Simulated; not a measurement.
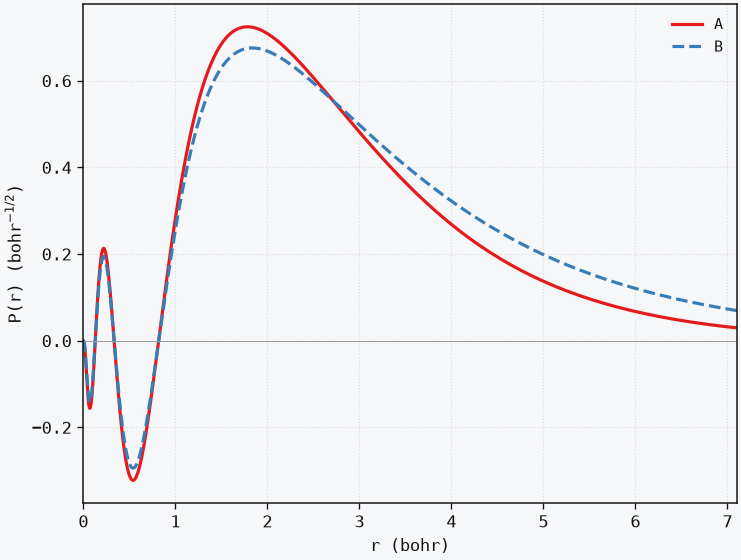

Two charge states of dubnium were computed: Db in [Rn] 5f14 6d3 7s2 (6d: 2 up, 1 down); Db⁺ in [Rn] 5f14 6d2 7s2 (both spins equally filled). Level of theory: scalar-relativistic Kohn-Sham, PBEsol, spin-polarised, spherical densities, point nucleus. Computed with the in-house radial solver.

The plot shows P(r) = r R(r) of the 6d up orbital in both runs (large components where relativistic).

> Assign A and B.

A is Db⁺ in [Rn] 5f14 6d2 7s2 (both spins equally filled) (⟨r⟩ = 2.28 bohr, eigenvalue −10.7 eV); B is Db in [Rn] 5f14 6d3 7s2 (6d: 2 up, 1 down) (⟨r⟩ = 2.54 bohr, eigenvalue −3.16 eV). Fewer electrons screen less, so the orbital shrinks.

Run times: of two timed runs behind this, the shorter took 0.46 s of wall time and the longer 0.48 s, on one thread (processor not recorded).
